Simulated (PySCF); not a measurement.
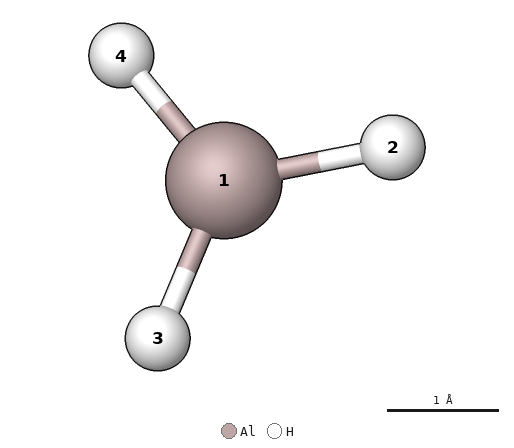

Numbered structure. The geometry was computed by an optimisation with PBE0-D4/def2-TZVP. No frequency run is at hand to confirm it as a minimum.

List the bonds and their lengths.

| bond | length (Å) |
| --- | --- |
| Al1–H2 | 1.586 |
| Al1–H3 | 1.586 |
| Al1–H4 | 1.586 |

A run of the PBE0-D4/def2-TZVP relaxation behind this (4 atoms in its input) took 7.1 s (wall time) on 4 threads of Arm Neoverse V1. The host was shared with other jobs.
